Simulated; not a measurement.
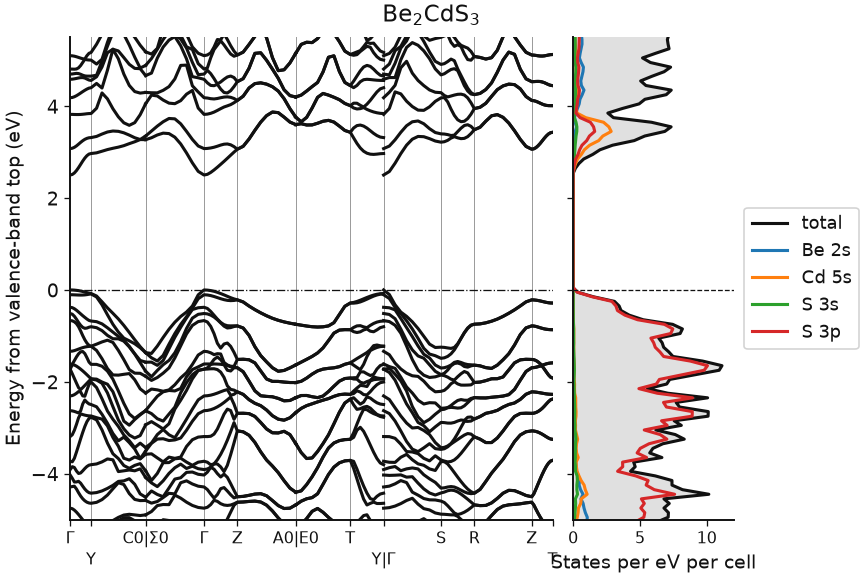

Band structure and density of states. Energies are counted from the top of the valence band. The partial curves are projected on Löwdin-orthogonalised atomic shells; they sum to less than the total at higher energies, where shells without a projector contribute.

The material is Be₂CdS₃, space group Cmc2_1 (No. 36), 12 atoms in the cell.

DFT PBE, scalar-relativistic, plane waves, PAW, no spin polarisation, 6×6×4 k mesh, 420 eV cutoff.

> Metal, semiconductor or insulator, and what is the gap?

A semiconductor. The gap along this path is 2.50 eV and direct: both edges lie at Γ.

> How much do the top valence band and the lowest conduction band disperse along the path?

The top valence band spans 1.4 eV and the lowest conduction band 1.4 eV.

> How many bands meet at the valence-band top?

The top valence level at Γ is a single band, not degenerate (spin aside). The next level lies only 0.11 eV lower.

> What are the direct gaps at Γ, Z and R?

The direct gaps are 2.50 eV at Γ, 3.28 eV at Z and 4.23 eV at R.

The structure is an invented one, so it need not be a known or stable phase.

Cost: the PBE single point behind this (12 atoms in its input) took 3.1 min on one thread of Intel Xeon Platinum 8488C (Sapphire Rapids), with a peak memory of 1.3 GiB. Command: `dft run input.yaml --threads 1 --pin off --max-ram 2560MiB --backend cpu --events-out ev --progress --plain --runs-dir out`. The host was shared, and the program was a development build.
